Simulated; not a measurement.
# How methods differ on SiH2S (SMILES [SiH]S)

The species is SiH2S (4 atoms), meant as a singlet with charge 0. As SMILES, `[SiH]S`. The coordinates come from a PBE0-D4/def2-TZVP relaxation.

```
atom    x (Å)    y (Å)    z (Å)
  Si  -0.2628  -1.0744   0.1611
   S   0.1905   0.9588  -0.2066
   H   1.0175  -1.1908   0.9814
   H  -0.8897   1.2460  -0.9562
```

Quantity: the electronic atomisation energy, in eV. The values are calculated. Electronic energies at fixed atoms, without zero-point motion or spin-orbit coupling.

```json
{"level": "BLYP/STO-3G", "kind": "GGA", "program": "unnamed code", "value (eV)": "14.46", "less FCI/STO-3G": "+2.59", "CPU time (all runs)": "1.5 s"}
{"level": "wB97M-V/STO-3G", "kind": "range-separated hybrid", "program": "unnamed code", "value (eV)": "14.52", "less FCI/STO-3G": "+2.65", "CPU time (all runs)": "17 s"}
{"level": "B2PLYP/STO-3G", "kind": "double hybrid", "program": "unnamed code", "value (eV)": "13.14", "less FCI/STO-3G": "+1.27", "CPU time (all runs)": "1.7 s"}
{"level": "RPA@PBE/STO-3G", "kind": "RPA", "program": "unnamed code", "value (eV)": "11.45", "less FCI/STO-3G": "-0.42", "CPU time (all runs)": "2.4 s"}
{"level": "MP2/STO-3G", "kind": "perturbation theory", "program": "unnamed code", "value (eV)": "11.31", "less FCI/STO-3G": "-0.56", "CPU time (all runs)": "0.28 s"}
{"level": "BCCD(T)/STO-3G", "kind": "coupled cluster or CI", "program": "unnamed code", "value (eV)": "11.86", "less FCI/STO-3G": "-0.01", "CPU time (all runs)": "0.58 s"}
{"level": "CCSDT/STO-3G", "kind": "coupled cluster or CI", "program": "unnamed code", "value (eV)": "11.87", "less FCI/STO-3G": "0.00", "CPU time (all runs)": "0.93 s"}
{"level": "FCI/STO-3G", "kind": "exact in the basis", "program": "unnamed code", "value (eV)": "11.87", "less FCI/STO-3G": "0.00", "CPU time (all runs)": "0.46 s"}
```

FCI/STO-3G is exact within its basis and frozen core, so for wave-function methods in that basis the difference is their error; functionals converge differently with the basis, so for them it is only a difference. The values span 11.31 to 14.52 eV. All rows use very small basis sets, so even the best lies far from the true value. Times are those of the runs behind each value, whatever else they computed, on shared processors: orders of magnitude only.

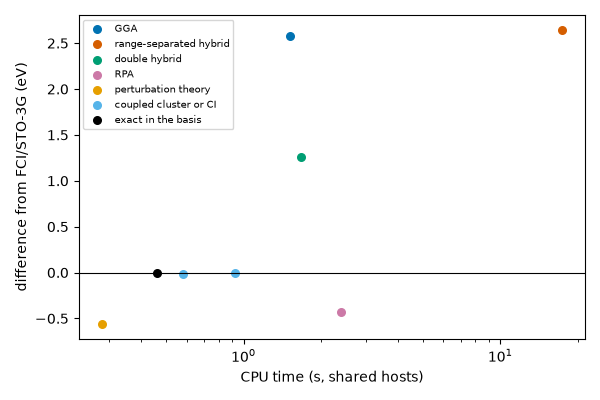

Difference from FCI/STO-3G against processor time, one point a level.

Hardware used for the timed runs behind this: one thread of AMD EPYC 7R43 (Zen 3). The hosts were shared with other jobs. The program was a development build.
